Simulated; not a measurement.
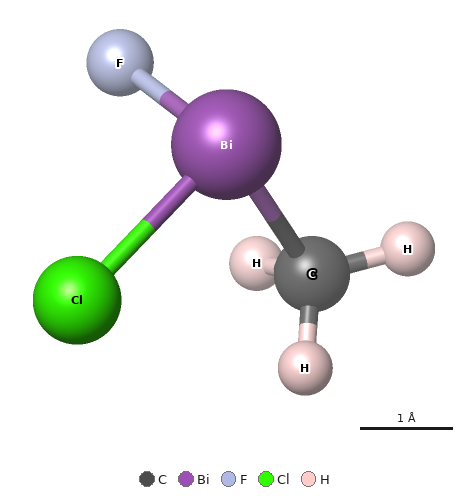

Figure 1. The starting structure (ball-and-stick view, seen at a tilt). Sticks mark near contacts. Bond lengths as drawn: Bi–C 2.28 Å, Bi–Cl 2.49 Å, Bi–F 2.05 Å and C–H 1.10 Å.

**CH3BiClF: nudged elastic band**

- system: CH3BiClF
- method: RKS B3LYP-D4/def2-SVP

One setting was made poor on purpose. It belongs to a series of runs on one base structure; here: band between the two ends.

### Output
```
Engine: dft, aarch64-unknown-linux-gnu
Functional definition: B3LYP
  parameter a0 = 0.2
  parameter ax = 0.72
  parameter ac = 0.81
  exchange = (1 - a0 - ax)*slater_x + ax*b88_x + a0*exact_x
  correlation = (1 - ac)*vwn_rpa_c + ac*lyp_c
997 factors; integrals over basis functions are off by at most 3.8e-4 eV
mean field evaluation 1: about -22153.5069 eV, gradient 6.3e1 eV
mean field evaluation 2: about -22123.4784 eV, gradient 1.3e2 eV
mean field evaluation 4: about -22162.7156 eV, gradient 9.8e0 eV
mean field evaluation 8: about -22162.9474 eV, gradient 4.8e-1 eV
mean field evaluation 16: about -22162.9481 eV, gradient 7.6e-6 eV
mean field -22162.94809443 eV, -814.4733198846 hartree, gradient 7.7e-6 eV, S^2 0.000000; 0 other end points of the search recorded, 0 dependent functions left out
the calculation of the forces begins
reference -22162.94831599 eV, -814.4733280268 hartree; 29, 29 occupied and 58, 58 virtual orbitals, 997 factors
997 factors; integrals over basis functions are off by at most 5.6e-4 eV
mean field evaluation 32: about -22162.9477 eV, gradient 4.2e-5 eV
mean field -22162.94774973 eV, -814.4733072171 hartree, gradient 7.7e-6 eV, S^2 0.000000; 0 other end points of the search recorded, 0 dependent functions left out
[... from here on the field's lines of each further geometry are left out, up to the last ...]
NEB iter   1: max|band force component| = 6.172e0 eV/Å  barrier→ = 2.0748 eV  barrier← = 2.0741 eV  Δτ_max = 0.1158 Å  (190 SCF iters)
NEB iter   2: max|band force component| = 2.656e0 eV/Å  barrier→ = 1.3250 eV  barrier← = 1.3243 eV  Δτ_max = 0.0617 Å  (156 SCF iters)
NEB iter   3: max|band force component| = 1.184e0 eV/Å  barrier→ = 1.2503 eV  barrier← = 1.2496 eV  Δτ_max = 0.0530 Å  (159 SCF iters)
NEB iter   4: max|band force component| = 9.940e-1 eV/Å  barrier→ = 1.2213 eV  barrier← = 1.2206 eV  Δτ_max = 0.0376 Å  (160 SCF iters)
NEB iter   5: max|band force component| = 1.056e0 eV/Å  barrier→ = 1.2158 eV  barrier← = 1.2151 eV  Δτ_max = 0.0213 Å  (161 SCF iters)
NEB iter   6: max|band force component| = 2.741e-1 eV/Å  barrier→ = 1.1952 eV  barrier← = 1.1945 eV  CI = image 3  Δτ_max = 0.0047 Å  (150 SCF iters)
NEB iter   7: max|band force component| = 2.082e-1 eV/Å  barrier→ = 1.1937 eV  barrier← = 1.1930 eV  CI = image 3  Δτ_max = 0.0148 Å  (129 SCF iters)
NEB iter   8: max|band force component| = 4.479e-1 eV/Å  barrier→ = 1.1949 eV  barrier← = 1.1943 eV  CI = image 3  Δτ_max = 0.0072 Å  (160 SCF iters)
NEB iter   9: max|band force component| = 1.746e-1 eV/Å  barrier→ = 1.1923 eV  barrier← = 1.1916 eV  CI = image 3  Δτ_max = 0.0049 Å  (124 SCF iters)
NEB iter  10: max|band force component| = 2.603e-1 eV/Å  barrier→ = 1.1928 eV  barrier← = 1.1921 eV  CI = image 3  Δτ_max = 0.0046 Å  (131 SCF iters)
NEB iter  11: max|band force component| = 1.687e-1 eV/Å  barrier→ = 1.1916 eV  barrier← = 1.1909 eV  CI = image 3  Δτ_max = 0.0083 Å  (118 SCF iters)
NEB iter  12: max|band force component| = 3.969e-1 eV/Å  barrier→ = 1.1929 eV  barrier← = 1.1922 eV  CI = image 3  Δτ_max = 0.0066 Å  (129 SCF iters)
NEB iter  13: max|band force component| = 1.609e-1 eV/Å  barrier→ = 1.1907 eV  barrier← = 1.1901 eV  CI = image 3  Δτ_max = 0.0042 Å  (117 SCF iters)
NEB iter  14: max|band force component| = 2.113e-1 eV/Å  barrier→ = 1.1910 eV  barrier← = 1.1904 eV  CI = image 3  Δτ_max = 0.0039 Å  (121 SCF iters)
NEB iter  15: max|band force component| = 1.561e-1 eV/Å  barrier→ = 1.1902 eV  barrier← = 1.1895 eV  CI = image 3  Δτ_max = 0.0082 Å  (114 SCF iters)
NEB iter  16: max|band force component| = 3.555e-1 eV/Å  barrier→ = 1.1912 eV  barrier← = 1.1906 eV  CI = image 3  Δτ_max = 0.0060 Å  (129 SCF iters)
NEB iter  17: max|band force component| = 1.489e-1 eV/Å  barrier→ = 1.1895 eV  barrier← = 1.1888 eV  CI = image 3  Δτ_max = 0.0038 Å  (116 SCF iters)
NEB iter  18: max|band force component| = 1.803e-1 eV/Å  barrier→ = 1.1897 eV  barrier← = 1.1890 eV  CI = image 3  Δτ_max = 0.0034 Å  (118 SCF iters)
NEB iter  19: max|band force component| = 1.447e-1 eV/Å  barrier→ = 1.1890 eV  barrier← = 1.1883 eV  CI = image 3  Δτ_max = 0.0080 Å  (111 SCF iters)
NEB iter  20: max|band force component| = 3.229e-1 eV/Å  barrier→ = 1.1899 eV  barrier← = 1.1892 eV  CI = image 3  Δτ_max = 0.0055 Å  (127 SCF iters)
NEB iter  21: max|band force component| = 1.380e-1 eV/Å  barrier→ = 1.1884 eV  barrier← = 1.1877 eV  CI = image 3  Δτ_max = 0.0034 Å  (115 SCF iters)
NEB iter  22: max|band force component| = 1.575e-1 eV/Å  barrier→ = 1.1886 eV  barrier← = 1.1879 eV  CI = image 3  Δτ_max = 0.0030 Å  (112 SCF iters)
NEB iter  23: max|band force component| = 1.342e-1 eV/Å  barrier→ = 1.1880 eV  barrier← = 1.1874 eV  CI = image 3  Δτ_max = 0.0077 Å  (110 SCF iters)
NEB iter  24: max|band force component| = 2.953e-1 eV/Å  barrier→ = 1.1888 eV  barrier← = 1.1881 eV  CI = image 3  Δτ_max = 0.0051 Å  (127 SCF iters)
NEB iter  25: max|band force component| = 1.278e-1 eV/Å  barrier→ = 1.1875 eV  barrier← = 1.1869 eV  CI = image 3  Δτ_max = 0.0031 Å  (117 SCF iters)
NEB iter  26: max|band force component| = 1.392e-1 eV/Å  barrier→ = 1.1876 eV  barrier← = 1.1870 eV  CI = image 3  Δτ_max = 0.0026 Å  (110 SCF iters)
NEB iter  27: max|band force component| = 1.244e-1 eV/Å  barrier→ = 1.1872 eV  barrier← = 1.1866 eV  CI = image 3  Δτ_max = 0.0073 Å  (111 SCF iters)
NEB iter  28: max|band force component| = 2.711e-1 eV/Å  barrier→ = 1.1879 eV  barrier← = 1.1872 eV  CI = image 3  Δτ_max = 0.0047 Å  (127 SCF iters)
NEB iter  29: max|band force component| = 1.183e-1 eV/Å  barrier→ = 1.1868 eV  barrier← = 1.1862 eV  CI = image 3  Δτ_max = 0.0028 Å  (112 SCF iters)
NEB iter  30: max|band force component| = 1.239e-1 eV/Å  barrier→ = 1.1869 eV  barrier← = 1.1862 eV  CI = image 3  Δτ_max = 0.0023 Å  (108 SCF iters)
NEB iter  31: max|band force component| = 1.151e-1 eV/Å  barrier→ = 1.1866 eV  barrier← = 1.1859 eV  CI = image 3  Δτ_max = 0.0071 Å  (110 SCF iters)
NEB iter  32: max|band force component| = 2.494e-1 eV/Å  barrier→ = 1.1872 eV  barrier← = 1.1865 eV  CI = image 3  Δτ_max = 0.0043 Å  (124 SCF iters)
NEB iter  33: max|band force component| = 1.093e-1 eV/Å  barrier→ = 1.1863 eV  barrier← = 1.1856 eV  CI = image 3  Δτ_max = 0.0026 Å  (113 SCF iters)
NEB iter  34: max|band force component| = 1.109e-1 eV/Å  barrier→ = 1.1863 eV  barrier← = 1.1857 eV  CI = image 3  Δτ_max = 0.0021 Å  (106 SCF iters)
NEB iter  35: max|band force component| = 1.064e-1 eV/Å  barrier→ = 1.1861 eV  barrier← = 1.1854 eV  CI = image 3  Δτ_max = 0.0069 Å  (111 SCF iters)
NEB iter  36: max|band force component| = 2.297e-1 eV/Å  barrier→ = 1.1866 eV  barrier← = 1.1859 eV  CI = image 3  Δτ_max = 0.0040 Å  (125 SCF iters)
NEB iter  37: max|band force component| = 1.009e-1 eV/Å  barrier→ = 1.1858 eV  barrier← = 1.1851 eV  CI = image 3  Δτ_max = 0.0024 Å  (110 SCF iters)
NEB iter  38: max|band force component| = 9.975e-2 eV/Å  barrier→ = 1.1859 eV  barrier← = 1.1852 eV  CI = image 3  Δτ_max = 0.0343 Å  (105 SCF iters)
NEB iter  39: max|band force component| = 4.649e-1 eV/Å  barrier→ = 1.1883 eV  barrier← = 1.1876 eV  CI = image 3  Δτ_max = 0.0085 Å  (141 SCF iters)
NEB iter  40: max|band force component| = 9.345e-2 eV/Å  barrier→ = 1.1849 eV  barrier← = 1.1843 eV  CI = image 3  Δτ_max = 0.0012 Å  (120 SCF iters)
NEB iter  41: max|band force component| = 7.830e-2 eV/Å  barrier→ = 1.1848 eV  barrier← = 1.1841 eV  CI = image 3  Δτ_max = 0.0100 Å  (105 SCF iters)
NEB iter  42: max|band force component| = 1.928e-1 eV/Å  barrier→ = 1.1852 eV  barrier← = 1.1845 eV  CI = image 3  Δτ_max = 0.0033 Å  (126 SCF iters)
NEB iter  43: max|band force component| = 7.009e-2 eV/Å  barrier→ = 1.1847 eV  barrier← = 1.1840 eV  CI = image 3  Δτ_max = 0.0015 Å  (110 SCF iters)
NEB iter  44: max|band force component| = 6.916e-2 eV/Å  barrier→ = 1.1847 eV  barrier← = 1.1840 eV  CI = image 3  Δτ_max = 0.0502 Å  (103 SCF iters)
NEB iter  45: max|band force component| = 2.993e-1 eV/Å  barrier→ = 1.1861 eV  barrier← = 1.1854 eV  CI = image 3  Δτ_max = 0.0060 Å  (149 SCF iters)
NEB iter  46: max|band force component| = 8.646e-2 eV/Å  barrier→ = 1.1843 eV  barrier← = 1.1836 eV  CI = image 3  Δτ_max = 0.0010 Å  (117 SCF iters)
NEB iter  47: max|band force component| = 5.422e-2 eV/Å  barrier→ = 1.1842 eV  barrier← = 1.1835 eV  CI = image 3  Δτ_max = 0.0042 Å  (102 SCF iters)
NEB iter  48: max|band force component| = 5.878e-2 eV/Å  barrier→ = 1.1842 eV  barrier← = 1.1835 eV  CI = image 3  Δτ_max = 0.0009 Å  (111 SCF iters)
the calculation of the forces begins
reference -22162.74709687 eV, -814.4659333606 hartree; 29, 29 occupied and 58, 58 virtual orbitals, 997 factors
997 factors; integrals over basis functions are off by at most 3.9e-4 eV
mean field evaluation 1472: about -22161.7705 eV, gradient 3.1e-3 eV
mean field -22161.77049174 eV, -814.4300437839 hartree, gradient 4.0e-5 eV, S^2 0.000000; 1 other end points of the search recorded, 0 dependent functions left out
the calculation of the forces begins
reference -22161.77071177 eV, -814.4300518697 hartree; 29, 29 occupied and 58, 58 virtual orbitals, 997 factors
NEB iter  49: max|band force component| = 4.025e-2 eV/Å  barrier→ = 1.1841 eV  barrier← = 1.1835 eV  CI = image 3  Δτ_max = 0.0000 Å  (247 SCF iters)
```

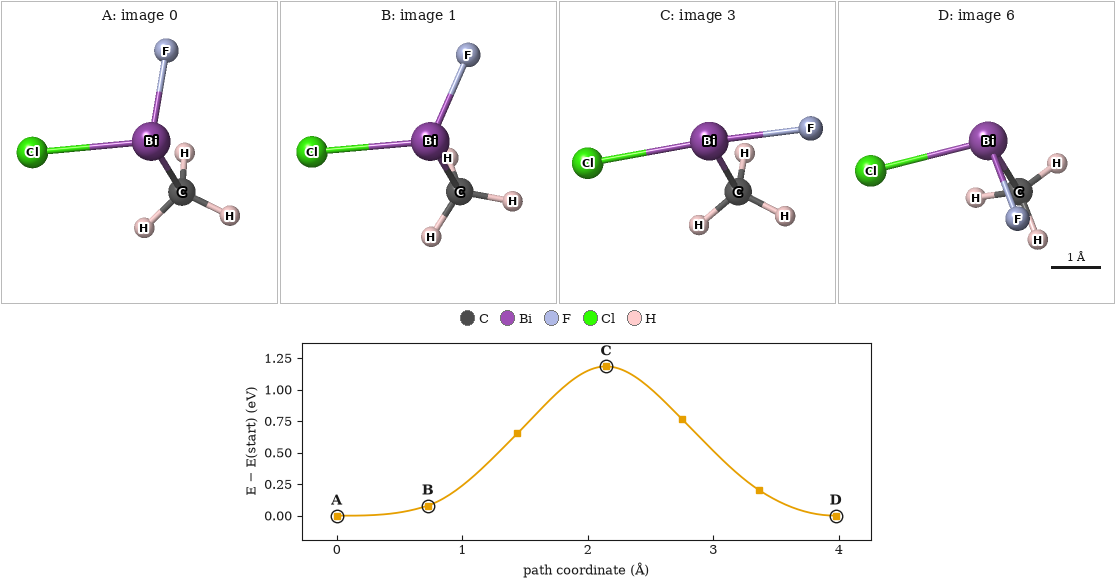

Figure 2. Images of the last band (counted from 0; ball-and-stick, seen at a tilt) above the energy along the path; the line is a cubic interpolation that uses the forces. The highest image is number 3, 1.184 eV above the start and 1.183 eV above the end (the climbing image); the end lies 0.001 eV above the start. The path is 3.97 Å long. The band converged in 49 iterations.

```
Total energy: -22162.04031108 eV, -814.4399594616 hartree
Atom 0 at    -0.291409     0.641148     0.333128 Å, force    -0.001698    -0.014343    -0.011689 eV/Å
Atom 1 at     0.738173    -1.149168    -0.594290 Å, force    -0.003011     0.001097    -0.000278 eV/Å
Atom 2 at     2.513859    -0.378830     0.258401 Å, force    -0.004235     0.008335     0.001357 eV/Å
Atom 3 at    -1.583218    -1.877287    -1.534286 Å, force    -0.001432    -0.000381     0.002773 eV/Å
Atom 4 at    -1.213066     0.860979    -0.218811 Å, force    -0.000686     0.004738    -0.003346 eV/Å
Atom 5 at    -0.532415     0.365791     1.372845 Å, force    -0.003518    -0.005381     0.008854 eV/Å
Atom 6 at     0.429376     1.469367     0.337215 Å, force     0.014580     0.005936     0.002331 eV/Å
Dipole moment:     0.103441     0.041990     0.063767 e Å
this run last wrote the band of iteration 49 to [file]
```

### The last band as extended XYZ (Å, eV, eV/Å)
```
7
Properties=species:S:1:pos:R:3:forces:R:3 image=0 energy=-22163.22423
C    -0.2970    0.8466    0.3143    0.0000   0.0008   0.0021
Bi    0.8720   -0.4980   -1.1062    0.0000   0.0000   0.0009
F     1.8869   -1.3814    0.4411    0.0005  -0.0003  -0.0002
Cl   -0.9902   -2.1383   -1.3257   -0.0002   0.0005  -0.0001
H    -1.3665    0.7666    0.0768    0.0047   0.0017   0.0014
H    -0.0933    0.4485    1.3186   -0.0014   0.0021  -0.0043
H     0.0493    1.8880    0.2354   -0.0036  -0.0049   0.0002
7
Properties=species:S:1:pos:R:3:forces:R:3 image=1 energy=-22163.14403
C    -0.3081    0.7859    0.2965   -0.0036   0.0607  -0.0210
Bi    0.8141   -0.5718   -1.1237    0.0089   0.1538  -0.1082
F     2.1183   -1.0739    0.3885   -0.1690  -0.2514  -0.0216
Cl   -1.1351   -2.1543   -1.1660    0.2052  -0.0999   0.1348
H    -1.3070    0.9714   -0.1183   -0.0349   0.0708   0.0245
H    -0.3841    0.2591    1.2586    0.0379  -0.0289  -0.0491
H     0.2632    1.7156    0.4186   -0.0446   0.0950   0.0406
7
Properties=species:S:1:pos:R:3:forces:R:3 image=2 energy=-22162.57229
C    -0.2965    0.6949    0.3109    0.0012   0.0846  -0.0468
Bi    0.7903   -0.8211   -0.9566    0.0675   0.4808  -0.5268
F     2.3692   -0.6829    0.4018   -0.2298  -0.4729   0.2259
Cl   -1.4438   -2.0329   -1.3192    0.2056  -0.2497   0.3553
H    -1.2466    0.9246   -0.1854   -0.0472   0.1123   0.0306
H    -0.4842    0.2883    1.3172    0.0706  -0.0974  -0.0941
H     0.3727    1.5612    0.3855   -0.0678   0.1423   0.0557
7
Properties=species:S:1:pos:R:3:forces:R:3 image=3 energy=-22162.04009
C    -0.2914    0.6411    0.3331   -0.0017  -0.0143  -0.0117
Bi    0.7382   -1.1492   -0.5943   -0.0030   0.0011  -0.0003
F     2.5139   -0.3788    0.2584   -0.0042   0.0083   0.0014
Cl   -1.5832   -1.8773   -1.5343   -0.0014  -0.0004   0.0028
H    -1.2131    0.8610   -0.2188   -0.0007   0.0047  -0.0033
H    -0.5324    0.3658    1.3728   -0.0035  -0.0054   0.0089
H     0.4294    1.4694    0.3372    0.0146   0.0059   0.0023
7
Properties=species:S:1:pos:R:3:forces:R:3 image=4 energy=-22162.46080
C    -0.3044    0.6571    0.3698   -0.0399  -0.0073   0.1063
Bi    0.6254   -1.3268   -0.1770   -0.1677  -0.2529   0.6487
F     2.4898   -0.3813   -0.0524   -0.0393   0.0425  -0.5555
Cl   -1.4358   -1.8330   -1.6393    0.3056   0.1407  -0.3165
H    -1.1924    0.8460   -0.2459    0.0188  -0.0360   0.0050
H    -0.5840    0.5321    1.4257   -0.1074   0.1821   0.1188
H     0.4625    1.4379    0.2733    0.0298  -0.0691  -0.0067
7
Properties=species:S:1:pos:R:3:forces:R:3 image=5 energy=-22163.02013
C    -0.3243    0.6903    0.4335   -0.0338   0.0160   0.1025
Bi    0.5344   -1.3813    0.1286   -0.0890  -0.0507   0.3053
F     2.3471   -0.5256   -0.3842   -0.1664  -0.1283  -0.3883
Cl   -1.1667   -1.8345   -1.6873    0.3534   0.0484  -0.1501
H    -1.1821    0.8255   -0.2377    0.0118  -0.0230   0.0263
H    -0.6290    0.7527    1.4861   -0.0865   0.1848   0.0905
H     0.4819    1.4048    0.2153    0.0106  -0.0471   0.0139
7
Properties=species:S:1:pos:R:3:forces:R:3 image=6 energy=-22163.22355
C    -0.3518    0.7365    0.4920    0.0063   0.0040  -0.0055
Bi    0.4423   -1.3912    0.2946   -0.0061  -0.0057  -0.0139
F     2.1882   -0.7404   -0.5618    0.0033   0.0020   0.0072
Cl   -0.8458   -1.8578   -1.7872   -0.0001   0.0015   0.0076
H    -1.2799    0.8186   -0.0888   -0.0083  -0.0078  -0.0038
H    -0.5235    0.9925    1.5482    0.0133   0.0063  -0.0070
H     0.4318    1.3737    0.0571   -0.0084  -0.0003   0.0154
```

The run was set up as follows.

### Input file
```yaml
crystal:
  periodic: [false, false, false]
  atoms:
    - { symbol: C, position_ang: [-0.296998, 0.846617, 0.314315] }
    - { symbol: Bi, position_ang: [0.872015, -0.497953, -1.106239] }
    - { symbol: F, position_ang: [1.886927, -1.381419, 0.441113] }
    - { symbol: Cl, position_ang: [-0.99018, -2.138336, -1.325731] }
    - { symbol: H, position_ang: [-1.366458, 0.766604, 0.076788] }
    - { symbol: H, position_ang: [-0.093325, 0.448498, 1.318587] }
    - { symbol: H, position_ang: [0.049319, 1.887989, 0.235368] }
basis:
  gaussian: { orbitals: def2-SVP }
hamiltonian:
  xc: b3lyp
  dispersion: d4
neb:
  order_check: false
  images: 5
  f_tol: 0.05
  max_iterations: 56
  max_displacement: 0.5
  optimiser: lbfgs
  final_atoms:
    - { symbol: C, position_ang: [-0.35181223, 0.73650945, 0.49202892] }
    - { symbol: Bi, position_ang: [0.44226839, -1.39117696, 0.29457907] }
    - { symbol: F, position_ang: [2.18822486, -0.74042734, -0.56181318] }
    - { symbol: Cl, position_ang: [-0.8458377, -1.85782392, -1.78718691] }
    - { symbol: H, position_ang: [-1.2798988, 0.81864043, -0.08876297] }
    - { symbol: H, position_ang: [-0.52345769, 0.99253746, 1.54822184] }
    - { symbol: H, position_ang: [0.43181316, 1.37374088, 0.05713424] }
  initial_path:
    images:
      - { positions_ang: [[-0.296998, 0.846617, 0.314315], [0.872015, -0.497953, -1.106239], [1.886927, -1.381419, 0.441113], [-0.99018, -2.138336, -1.325731], [-1.366458, 0.766604, 0.076788], [-0.093325, 0.448498, 1.318587], [0.049319, 1.887989, 0.235368]] }
      - { positions_ang: [[-0.28815422, 0.76723365, 0.33682593], [0.81420382, -0.71128469, -0.93902913], [2.08804923, -1.0835502, 0.3547238], [-1.13991825, -2.05015392, -1.38925168], [-1.32458754, 0.80330085, -0.02251322], [-0.25297665, 0.44007229, 1.345359], [0.16468361, 1.76638201, 0.2680863]] }
      - { positions_ang: [[-0.27931044, 0.6878503, 0.35933686], [0.75639264, -0.92461638, -0.77181926], [2.28917146, -0.7856814, 0.26833459], [-1.2896565, -1.96197184, -1.45277236], [-1.28271708, 0.83999771, -0.12181444], [-0.41262829, 0.43164659, 1.372131], [0.28004821, 1.64477503, 0.30080461]] }
      - { positions_ang: [[-0.27046665, 0.60846695, 0.38184779], [0.69858145, -1.13794807, -0.60460939], [2.49029368, -0.4878126, 0.18194539], [-1.43939475, -1.87378976, -1.51629304], [-1.24084662, 0.87669456, -0.22111567], [-0.57227994, 0.42322088, 1.39890301], [0.39541282, 1.52316804, 0.33352291]] }
      - { positions_ang: [[-0.29758185, 0.65114779, 0.41857483], [0.61314377, -1.2223577, -0.3048799], [2.38960407, -0.57201751, -0.06597413], [-1.2415424, -1.86846781, -1.606591], [-1.25386401, 0.85734318, -0.1769981], [-0.55600585, 0.61299307, 1.44867595], [0.40754627, 1.47335899, 0.24139336]] }
      - { positions_ang: [[-0.32469704, 0.69382862, 0.45530187], [0.52770608, -1.30676733, -0.00515042], [2.28891447, -0.65622242, -0.31389366], [-1.04369005, -1.86314587, -1.69688896], [-1.2668814, 0.8379918, -0.13288054], [-0.53973177, 0.80276527, 1.4984489], [0.41967972, 1.42354993, 0.1492638]] }
      - { positions_ang: [[-0.35181223, 0.73650945, 0.49202892], [0.44226839, -1.39117696, 0.29457907], [2.18822486, -0.74042734, -0.56181318], [-0.8458377, -1.85782392, -1.78718691], [-1.2798988, 0.81864043, -0.08876297], [-0.52345769, 0.99253746, 1.54822184], [0.43181316, 1.37374088, 0.05713424]] }
```

Run as:
```bash
dft run input.yaml --threads 1 --pin off --max-ram 2048MiB --backend cpu --events-out ev --progress --plain --runs-dir out
```

### Results in brief

```tsv
quantity	value
outcome	converged
highest image above the start	1.184 eV
highest image above the end	1.183 eV
hardware	1 thread of Arm Neoverse V2, 128 GiB of memory available, shared host
wall time	15 min
peak memory	0.2 GiB
```

### Notes

A deliberately poor setting: step length. Whether the highest image is a saddle point, and of what order, was not checked.
